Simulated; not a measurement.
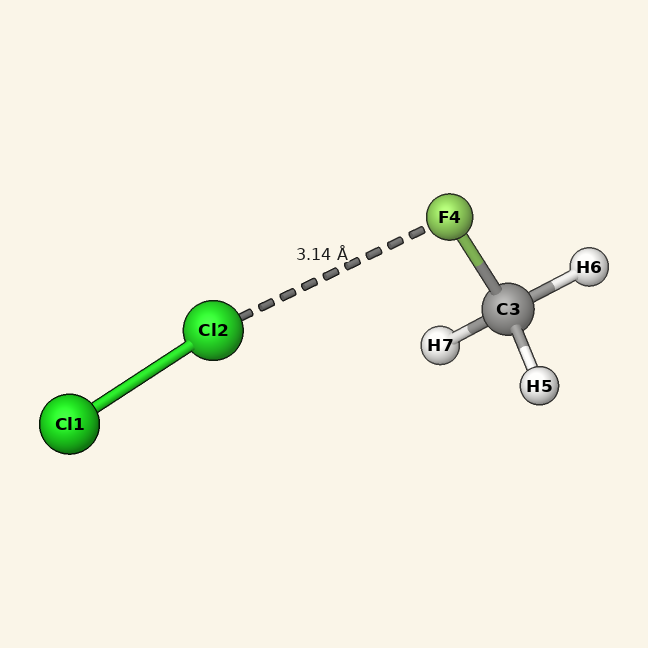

Two molecules or ions; the broken line marks their closest contact (measured against van der Waals radii). Geometry: a pair of rigid molecules at a changed separation. Program: an electronic-structure code.

**Which two species are they?**

Cl2 and CH3F (`CF.ClCl`).

Give the counterpoise-corrected interaction energy (kJ/mol, monomers kept as in the pair) with RHF-CCSD(T) (frozen core)/def2-TZVPPD; ωB97M-V/def2-TZVPPD; r2SCAN-D4/def2-TZVPPD; B3LYP-D4/def2-TZVPPD; PBE-D4/def2-TZVPPD; PBE0-D4/def2-TZVPPD.

| level | interaction energy (kJ/mol) |
| --- | --- |
| RHF-CCSD(T) (frozen core)/def2-TZVPPD | −6.7 |
| ωB97M-V/def2-TZVPPD | −7.2 |
| r2SCAN-D4/def2-TZVPPD | −8.1 |
| B3LYP-D4/def2-TZVPPD | −7.4 |
| PBE-D4/def2-TZVPPD | −8.2 |
| PBE0-D4/def2-TZVPPD | −7.4 |

Run times: 18 timed runs behind this (inputs of 2 to 7 atoms) needed 0.5 to 26 s of wall time each (median 0.95 s), on 4 threads of AMD EPYC 9R45. The hosts were shared with other jobs. The program was a development build.
